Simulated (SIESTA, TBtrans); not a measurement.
# 2 layers of HfN(001) between W(100) leads (relaxed at zero bias, lead layers held): electron transport, first of a series, part 3 of 4

How does the conductance change along a series of junctions, the first being 2 layers of HfN(001) between W(100) leads (relaxed at zero bias, lead layers held)? The current runs along the third cell vector; the first and last atoms are layers of the leads.

SIESTA 5.4.2 and TBtrans 5.4.2; PBE, numerical atomic orbitals (DZP), PseudoDojo norm-conserving files converted to PSML; Green functions with half-infinite leads (the session's first sound run).

So far, conductance (G₀): step 5 (T(E) at 0 V, 16 atoms, case layers 2) 0.119. Also open channels of the lead: step 5 1.35.

## Step 6: The junction at zero bias, 19 atoms, case layers 3

This step: PBE, numerical atomic orbitals (DZP), PseudoDojo norm-conserving files converted to PSML; periodic run of the junction (SIESTA 5.4.2).

System of this step: 3 layers of HfN(001) between W(100) leads as built, then relaxed. The cell holds 19 atoms: 13 W, 3 N and 3 Hf. Cell: a = 3.180 Å, b = 3.180 Å, c = 27.920 Å, α = 90.0°, β = 90.0°, γ = 90.0°. Regions: left electrode layer, 4 atoms (4 W); scattering region, 11 atoms (5 W, 3 N and 3 Hf); right electrode layer, 4 atoms (4 W). The structure's axis is c.

Changed here: layers 3.

DEV.fdf reads:

```
SystemLabel DEV
NumberOfAtoms 19
NumberOfSpecies 3
%block ChemicalSpeciesLabel
  1 74 W
  2 7 N
  3 72 Hf
%endblock ChemicalSpeciesLabel
LatticeConstant 1.0 Ang
%block LatticeVectors
  3.180000 0.000000 0.000000
  0.000000 3.180000 0.000000
  0.000000 0.000000 27.920000
%endblock LatticeVectors
AtomicCoordinatesFormat Ang
%block AtomicCoordinatesAndAtomicSpecies
  0.000000 0.000000 0.795000 1
  1.590000 1.590000 2.385000 1
  0.000000 0.000000 3.975000 1
  1.590000 1.590000 5.565000 1
  -0.000000 0.000000 7.220363 1
  1.590000 1.590000 8.734756 1
  1.590000 1.590000 10.967144 2
  0.000000 -0.000000 10.700628 3
  0.000000 0.000000 13.165002 2
  1.590000 1.590000 13.164349 3
  1.590000 1.590000 15.360344 2
  -0.000000 -0.000000 15.627367 3
  1.590000 1.590000 17.590079 1
  0.000000 0.000000 19.103224 1
  1.590000 1.590000 20.745334 1
  0.000000 0.000000 22.355000 1
  1.590000 1.590000 23.945000 1
  0.000000 0.000000 25.535000 1
  1.590000 1.590000 27.125000 1
%endblock AtomicCoordinatesAndAtomicSpecies
XC.Functional GGA
XC.Authors PBE
PAO.BasisSize DZP
PAO.EnergyShift 0.01 Ry
PAO.SplitNorm 0.15
Mesh.Cutoff 300 Ry
ElectronicTemperature 300 K
Spin non-polarized
MaxSCFIterations 200
SCF.MustConverge true
SCF.DM.Tolerance 0.0001
SCF.H.Tolerance 0.001 eV
SCF.Mixer.Method Pulay
SCF.Mixer.Weight 0.05
SCF.Mixer.History 10
WriteMullikenPop 1
%block kgrid.MonkhorstPack
  8 0 0 0.0
  0 8 0 0.0
  0 0 2 0.0
%endblock kgrid.MonkhorstPack
%block TS.Elecs
  Left
  Right
%endblock TS.Elecs
%block TS.Elec.Left
  HS ELEC.TSHS
  DM-init bulk
  chemical-potential Left
  semi-inf-direction -A3
  electrode-position 1
  bulk true
  Eta 0.0001 eV
  Out-of-core true
  tbt.Out-of-core false
%endblock TS.Elec.Left
%block TS.Elec.Right
  HS ELEC.TSHS
  DM-init bulk
  chemical-potential Right
  semi-inf-direction +A3
  electrode-position end -1
  bulk true
  Eta 0.0001 eV
  Out-of-core true
  tbt.Out-of-core false
%endblock TS.Elec.Right
%block TS.ChemPots
  Left
  Right
%endblock TS.ChemPots
%block TS.ChemPot.Left
  mu V/2
  contour.eq
    begin
      C-Left
      T-Left
    end
%endblock TS.ChemPot.Left
%block TS.Contour.C-Left
  part circle
  from -100.0 eV + V/2 to -10 kT + V/2
  points 40
  method g-legendre
%endblock TS.Contour.C-Left
%block TS.Contour.T-Left
  part tail
  from prev to inf
  points 10
  method g-fermi
%endblock TS.Contour.T-Left
%block TS.ChemPot.Right
  mu -V/2
  contour.eq
    begin
      C-Right
      T-Right
    end
%endblock TS.ChemPot.Right
%block TS.Contour.C-Right
  part circle
  from -100.0 eV - V/2 to -10 kT - V/2
  points 40
  method g-legendre
%endblock TS.Contour.C-Right
%block TS.Contour.T-Right
  part tail
  from prev to inf
  points 10
  method g-fermi
%endblock TS.Contour.T-Right
TS.Elecs.Neglect.Principal true
TS.Contours.Eq.Pole 2.5 eV
%block TS.Contours.nEq
  neq
%endblock TS.Contours.nEq
%block TS.Contour.nEq.neq
  part line
  from -|V|/2 - 5 kT to |V|/2 + 5 kT
  delta 0.02 eV
  method mid-rule
%endblock TS.Contour.nEq.neq
Diag.ParallelOverK true
SaveElectrostaticPotential true
DM.UseSaveDM true
SolutionMethod diagon
TS.HS.Save true
```

Started as:

```
$ OMP_NUM_THREADS=1 mpirun -n 4 siesta DEV.fdf > s1.scf0.out
```

Output:

```text
[...]
initatomlists: Number of atoms, orbitals, and projectors:     19   343   536
siesta: k-grid: Number of k-points = 77
Attempting to read DM from file... Failed...
InitMesh: MESH = 36 x 36 x 300 = 388800
[...]
iscf     Eharris(eV)        E_KS(eV)     FreeEng(eV)     dDmax    Ef(eV) dHmax(eV)
[...]
scf:   23   -32281.115942   -32281.115934   -32281.127586  0.000302 -3.098631  0.001418
   scf:   24   -32281.115937   -32281.115935   -32281.127586  0.000114 -3.098759  0.001615
   scf:   25   -32281.115940   -32281.115938   -32281.127587  0.000109 -3.098883  0.000887
   scf:   26   -32281.115938   -32281.115938   -32281.127587  0.000017 -3.098895  0.000664
[...]
SCF Convergence by DM+H criterion
max |DM_out - DM_in|         :     0.0000166395
max |H_out - H_in|      (eV) :     0.0006636983
SCF cycle converged after 26 iterations
siesta:         Total =  -32281.115938
siesta:         Fermi =      -3.098895
Job completed
```

Wall time 2.1 min (4 MPI ranks of Arm Neoverse V1, shared host); peak memory 1.2 GiB.

This step gave:

| Item | Value |
| --- | --- |
| free energy | -32281.1276 eV |
| Fermi energy | -3.099 eV |
| orbitals | 343 |
| lead step | 0.1476 eV |

The potential energy less E_F, planar mean oscillates, so the rows of the table below give means over windows of 1.63 Å about each position, cut where the curve ends. Its first 14 maxima inside the range that stand out by 2 % of the span (Å: eV): 1.6: -9.13, 3.2: -9.13, 4.7: -9.02, 6.4: -7.87, 8.0: -10.2, 9.7: -4.50, 11.9: -2.04, 14.4: -2.06, 16.7: -4.55, 18.3: -10.2, 19.9: -8.07, 21.6: -8.72, 23.2: -9.14, 24.8: -9.14. Its first 14 minima: 0.8: -31.6, 2.4: -31.6, 4.0: -31.6, 5.6: -31.5, 7.3: -31.4, 8.7: -31.1, 10.8: -27.4, 13.1: -28.5, 15.5: -27.4, 17.6: -31.1, 19.1: -31.5, 20.8: -31.5, 22.3: -31.6, 23.9: -31.7.

Electrostatic, planar mean. Table of potential energy less E_F, planar mean by z; means over each step:

```tsv
z (Å)	potential energy less E_F, planar mean (eV)
0.81	-19.1
2.44	-19.1
4.07	-19.0
5.71	-18.6
7.33	-19.1
8.96	-17.3
10.59	-17.4
12.22	-8.94
13.85	-12.3
15.48	-17.4
17.11	-15.9
18.75	-19.8
20.38	-18.5
22.00	-18.9
23.64	-19.2
25.27	-19.2
26.89	-19.2
```

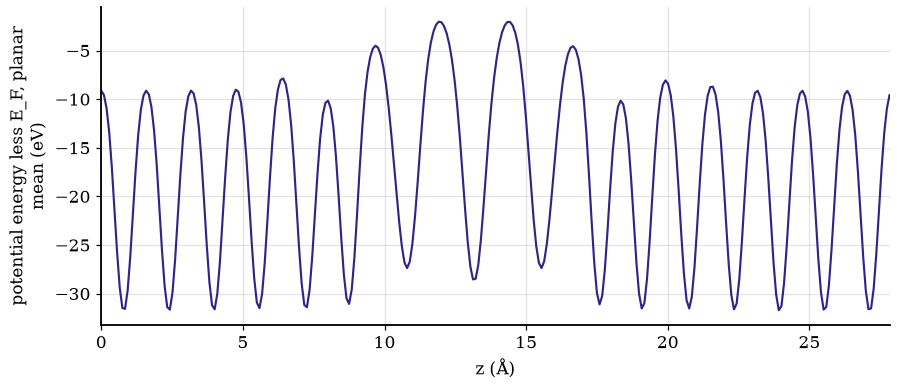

Potential energy less E_F, planar mean, plotted against z.

Counted from each run's Fermi level, the end layer's on-site energies lie 0.15 eV from those of the bulk electrode, a step that scatters a little.

## Step 7: Transmission at zero bias, 19 atoms, case layers 3

This step: PBE, numerical atomic orbitals (DZP), PseudoDojo norm-conserving files converted to PSML; Hamiltonian of the periodic cell between leads' self-energies (TBtrans 5.4.2).

TBT.fdf reads:

```
TS.Voltage 0 eV
TBT.HS DEV.TSHS
%block TBT.k
  16 0 0 0.0
  0 16 0 0.0
  0 0 1 0.0
%endblock TBT.k
%block TBT.Contour.line
  from -1.02 eV to 1.02 eV
  delta 0.04 eV
  method mid-rule
%endblock TBT.Contour.line
TBT.T.Bulk true
TBT.DOS.Gf true
TBT.T.Eig 0
TBT.Elecs.Eta 0.0001 eV
%include DEV.fdf
```

Started as:

```
$ OMP_NUM_THREADS=1 mpirun -n 4 tbtrans TBT.fdf > s1.tbt0.out
```

Output:

```text
[set-up: chosen lines alone; mixer, timer, moment and ruler lines and repeats of a warning are left out throughout]
                           *  WELCOME TO TBtrans  *
reinit: Reading from file TBT.fdf
reinit: System Label: DEV
tbt: Number of transport k-points = 130
tbt: Electronic temperature (reference)             =  300.0000 K
tbt: No applied bias
tbt:           >> Electrodes <<
tbt: >> Left
tbt:   Chemical shift                               =    0.000000 eV
tbt:   Electronic temperature                       =  300.000000 K
[...]
tbt:   Chemical shift                               =    0.000000 eV
tbt:   Electronic temperature                       =  300.000000 K
tbt:   Electrode self-energy imaginary Eta          =  0.1000E-03 eV
ts:              >> TBtrans contour <<
 Left principal cell is perfect!
 Right principal cell is perfect!
Region (11): [A]-device
  [ 5 -- 15 ]
  [ 1 -- 4 ]
  [ 16 -- 19 ]
  [ 12 -- 15 ]
Region (3): [TRI] device region
tbt: [memory] sum of electrode and sparse: 11.764 MB
tbt: Estimated file size of DEV.TBT.nc: 8.760 MB
[...]
Currents (ensure entire Fermi function window):
Left -> Right, V [V] / I [A]:  0.00000     V /  0.00000     A
Left -> Right, V [V] / P [W]:  0.00000     V /  0.00000     W
```

Wall time 90 s (4 MPI ranks); peak memory 0.22 GiB.

One spin. Transmission against energy, zero at the Fermi level:

```tsv
energy (eV)	transmission
-1.000	0.209
-0.800	0.101
-0.640	0.119
-0.600	0.0908
-0.400	0.0699
-0.280	0.0779
-0.200	0.0540
0.000	0.0714
0.200	0.0527
0.400	0.0653
0.600	0.101
0.800	0.118
1.000	0.249
```

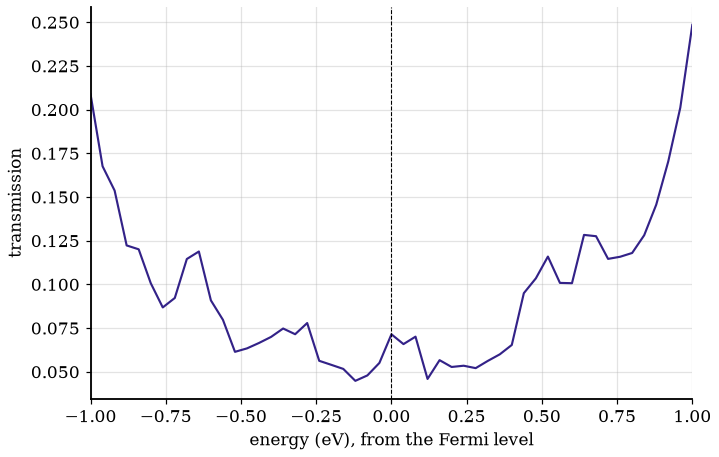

Transmission, plotted against energy.

The conductance is 0.0633 G0, 0.53 times that of the case layers 2. That is a thermal mean; T at the Fermi level itself gives 0.0714 G0, and T(E) is not smooth near it. The layers next to the electrodes carry up to 11 times the density of states of their neighbours, as a mean over the energy window, which a clean join to the bulk electrodes would not give, so these densities of states aren't the junction's own. In two junctions of this kind that were run again with their own Hamiltonian in the electrode layers, the excess vanished and the conductance moved by 4 and 5 % (one of them with a smaller broadening too); single k-points can move more. Per area that is a resistance of 0.0206 Ω µm².

## Step 8: Transmission at zero bias, 20 atoms, case layers 4

System of this step: 4 layers of HfN(001) between W(100) leads as built, then relaxed. The cell holds 20 atoms: 12 W, 4 N and 4 Hf. Its edges and angles: a = 3.180 Å, b = 3.180 Å, c = 28.600 Å, α = 90.0°, β = 90.0°, γ = 90.0°. Regions: left electrode layer, 4 atoms (4 W); scattering region, 12 atoms (4 W, 4 N and 4 Hf); right electrode layer, 4 atoms (4 W). The structure's axis is c.

Changed here: layers 4. The self-consistent run for this step, of the same form as before, is left out; it ended after 28 cycles.

TBT.fdf is that of step 7.

Started as:

```
$ OMP_NUM_THREADS=1 mpirun -n 4 tbtrans TBT.fdf > s2.tbt0.out
```

Output:

```text
[set-up: chosen lines alone; mixer, timer, moment and ruler lines and repeats of a warning are left out throughout]
                           *  WELCOME TO TBtrans  *
reinit: Reading from file TBT.fdf
reinit: System Label: DEV
tbt: Number of transport k-points = 130
tbt: Electronic temperature (reference)             =  300.0000 K
tbt: No applied bias
tbt:           >> Electrodes <<
tbt: >> Left
tbt:   Chemical shift                               =    0.000000 eV
tbt:   Electronic temperature                       =  300.000000 K
[...]
tbt:   Chemical shift                               =    0.000000 eV
tbt:   Electronic temperature                       =  300.000000 K
tbt:   Electrode self-energy imaginary Eta          =  0.1000E-03 eV
ts:              >> TBtrans contour <<
 Left principal cell is perfect!
 Right principal cell is perfect!
Region (12): [A]-device
  [ 5 -- 16 ]
  [ 1 -- 4 ]
  [ 17 -- 20 ]
  [ 12 -- 16 ]
Region (3): [TRI] device region
tbt: [memory] sum of electrode and sparse: 12.470 MB
tbt: Estimated file size of DEV.TBT.nc: 9.089 MB
[...]
Currents (ensure entire Fermi function window):
Left -> Right, V [V] / I [A]:  0.00000     V /  0.00000     A
Left -> Right, V [V] / P [W]:  0.00000     V /  0.00000     W
```

It took 92 s on 4 MPI ranks; peak memory 0.23 GiB.

One spin. The transmission by energy, zero at the Fermi level:

```tsv
energy (eV)	transmission
-1.000	0.0524
-0.800	0.0411
-0.600	0.0446
-0.400	0.0441
-0.200	0.0834
0.000	0.0712
0.200	0.0747
0.400	0.129
0.600	0.234
0.800	0.446
1.000	0.493
```

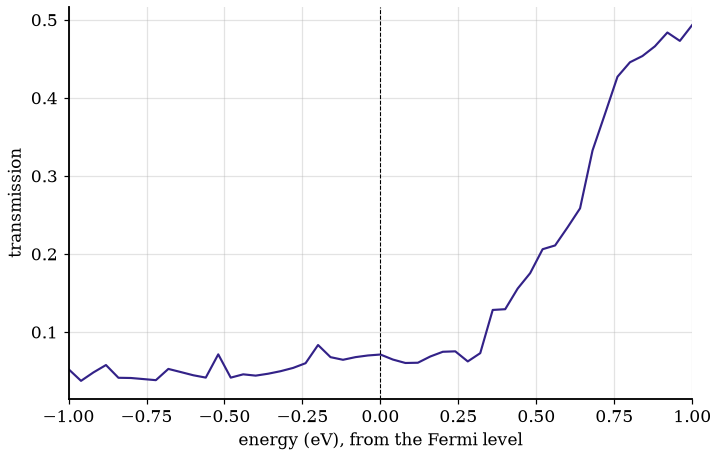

Transmission against energy.

The conductance is 0.0680 G0, 0.57 times that of the case layers 2. The layers next to the electrodes carry up to 9.6 times the density of states of their neighbours, as a mean over the energy window, which a clean join to the bulk electrodes would not give, so these densities of states aren't the junction's own. In two junctions of this kind that were run again with their own Hamiltonian in the electrode layers, the excess vanished and the conductance moved by 4 and 5 % (one of them with a smaller broadening too); single k-points can move more. Per area that is a resistance of 0.0192 Ω µm², or 18.2 fΩ m² once the contact resistance of the lead's 1.338 channels (thermal mean) is taken off.

## Step 9: T(E) at 0 V, 23 atoms, case layers 5

System of this step: 5 layers of HfN(001) between W(100) leads as built, then relaxed. The cell holds 23 atoms: 13 W, 5 N and 5 Hf. Cell: a = 3.180 Å, b = 3.180 Å, c = 32.460 Å, α = 90.0°, β = 90.0°, γ = 90.0°. Regions: left electrode layer, 4 atoms (4 W); scattering region, 15 atoms (5 W, 5 N and 5 Hf); right electrode layer, 4 atoms (4 W). The structure's axis is c.

Changed here: layers 5. The self-consistent run for this step, of the same form as before, is left out; it ended after 30 cycles.

TBT.fdf is that of step 8.

Started as:

```
$ OMP_NUM_THREADS=1 mpirun -n 4 tbtrans TBT.fdf > s3.tbt0.out
```

Output:

```text
[set-up: chosen lines alone; mixer, timer, moment and ruler lines and repeats of a warning are left out throughout]
                           *  WELCOME TO TBtrans  *
reinit: Reading from file TBT.fdf
reinit: System Label: DEV
tbt: Number of transport k-points = 130
tbt: Electronic temperature (reference)             =  300.0000 K
tbt: No applied bias
tbt:           >> Electrodes <<
tbt: >> Left
tbt:   Chemical shift                               =    0.000000 eV
tbt:   Electronic temperature                       =  300.000000 K
[...]
tbt:   Chemical shift                               =    0.000000 eV
tbt:   Electronic temperature                       =  300.000000 K
tbt:   Electrode self-energy imaginary Eta          =  0.1000E-03 eV
ts:              >> TBtrans contour <<
 Left principal cell is perfect!
 Right principal cell is perfect!
Region (15): [A]-device
  [ 5 -- 19 ]
  [ 1 -- 4 ]
  [ 20 -- 23 ]
  [ 16 -- 19 ]
Region (3): [TRI] device region
tbt: [memory] sum of electrode and sparse: 13.943 MB
tbt: Estimated file size of DEV.TBT.nc: 10.379 MB
[...]
Currents (ensure entire Fermi function window):
Left -> Right, V [V] / I [A]:  0.00000     V /  0.00000     A
Left -> Right, V [V] / P [W]:  0.00000     V /  0.00000     W
```

Elapsed: 96 s, on 4 MPI ranks; peak memory 0.25 GiB.

One spin. Table of transmission by energy, zero at the Fermi level:

```tsv
energy (eV)	transmission
-1.000	0.202
-0.800	0.0521
-0.680	0.0517
-0.600	0.0424
-0.400	0.0347
-0.200	0.0285
0.000	0.0289
0.120	0.0856
0.200	0.0457
0.320	0.147
0.400	0.126
0.600	0.199
0.680	0.243
0.800	0.221
0.920	0.250
1.000	0.227
```

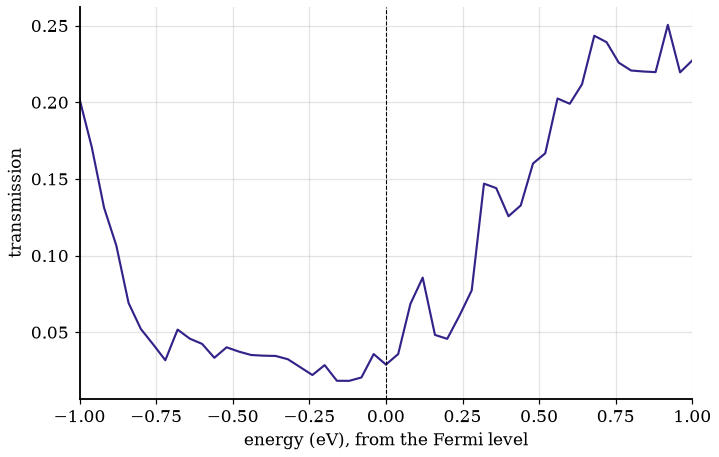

Transmission, plotted against energy.

The conductance is 0.0347 G0, 0.29 times that of the case layers 2. That is a thermal mean; T at the Fermi level itself gives 0.0289 G0, and T(E) is not smooth near it. The layers next to the electrodes carry up to 6.8 times the density of states of their neighbours, as a mean over the energy window, which a clean join to the bulk electrodes would not give, so these densities of states aren't the junction's own. In two junctions of this kind that were run again with their own Hamiltonian in the electrode layers, the excess vanished and the conductance moved by 4 and 5 % (one of them with a smaller broadening too); single k-points can move more. Per area that is a resistance of 0.0376 Ω µm².

## Step 10: T(E) at 0 V, 24 atoms, case layers 6

System of this step: 6 layers of HfN(001) between W(100) leads as built, then relaxed. The cell holds 24 atoms: 12 W, 6 N and 6 Hf. Its edges and angles: a = 3.180 Å, b = 3.180 Å, c = 33.140 Å, α = 90.0°, β = 90.0°, γ = 90.0°. Regions: left electrode layer, 4 atoms (4 W); scattering region, 16 atoms (4 W, 6 N and 6 Hf); right electrode layer, 4 atoms (4 W). The structure's axis is c.

Changed here: layers 6. The self-consistent run for this step, of the same form as before, is left out; it ended after 31 cycles.

TBT.fdf is that of step 9.

Started as:

```
$ OMP_NUM_THREADS=1 mpirun -n 4 tbtrans TBT.fdf > s4.tbt0.out
```

Output:

```text
[set-up: chosen lines alone; mixer, timer, moment and ruler lines and repeats of a warning are left out throughout]
                           *  WELCOME TO TBtrans  *
reinit: Reading from file TBT.fdf
reinit: System Label: DEV
tbt: Number of transport k-points = 130
tbt: Electronic temperature (reference)             =  300.0000 K
tbt: No applied bias
tbt:           >> Electrodes <<
tbt: >> Left
tbt:   Chemical shift                               =    0.000000 eV
tbt:   Electronic temperature                       =  300.000000 K
[...]
tbt:   Chemical shift                               =    0.000000 eV
tbt:   Electronic temperature                       =  300.000000 K
tbt:   Electrode self-energy imaginary Eta          =  0.1000E-03 eV
ts:              >> TBtrans contour <<
 Left principal cell is perfect!
 Right principal cell is perfect!
Region (16): [A]-device
  [ 5 -- 20 ]
  [ 1 -- 4 ]
  [ 21 -- 24 ]
  [ 16 -- 20 ]
Region (3): [TRI] device region
tbt: [memory] sum of electrode and sparse: 14.449 MB
tbt: Estimated file size of DEV.TBT.nc: 10.708 MB
[...]
Currents (ensure entire Fermi function window):
Left -> Right, V [V] / I [A]:  0.00000     V /  0.00000     A
Left -> Right, V [V] / P [W]:  0.00000     V /  0.00000     W
```

It took 1.7 min on 4 MPI ranks; peak memory 0.26 GiB.

One spin. The transmission by energy, zero at the Fermi level:

```tsv
energy (eV)	transmission
-1.000	0.0474
-0.800	0.0198
-0.600	0.0344
-0.400	0.0174
-0.320	0.0414
-0.200	0.0117
0.000	0.0642
0.200	0.0687
0.400	0.135
0.600	0.147
0.800	0.213
1.000	0.351
```

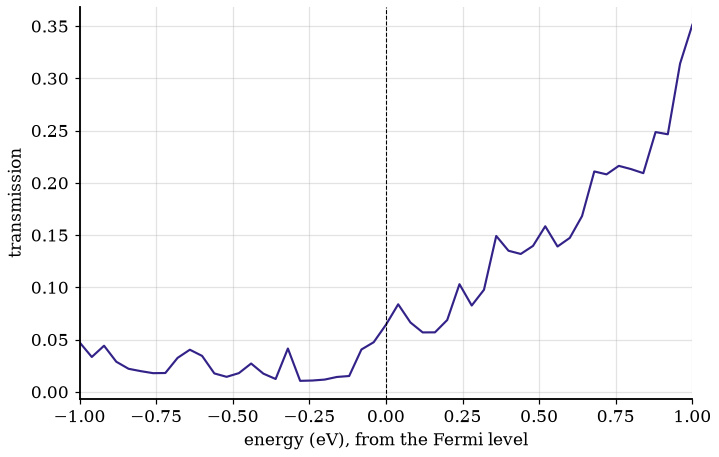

Transmission, plotted against energy.

The conductance is 0.0616 G0, 0.52 times that of the case layers 2. The layers next to the electrodes carry up to 15 times the density of states of their neighbours, as a mean over the energy window, which a clean join to the bulk electrodes would not give, so these densities of states aren't the junction's own. In two junctions of this kind that were run again with their own Hamiltonian in the electrode layers, the excess vanished and the conductance moved by 4 and 5 % (one of them with a smaller broadening too); single k-points can move more. Per area that is a resistance of 0.0212 Ω µm².

(Part 3 of 4 ends here.)

[Logs are printed without paths, hosts, clocks, repeated set-up lines and the standing remarks that a program may print on its own settings, such as how far it seeks lower states.]

[Hosts, paths, dates, database ids (printed as entryN), source tags and the programs' standing remarks are cut or masked in the printed files.]

[The hand estimate by Mott's formula is printed only where it lies within 25 % of the full integral.]
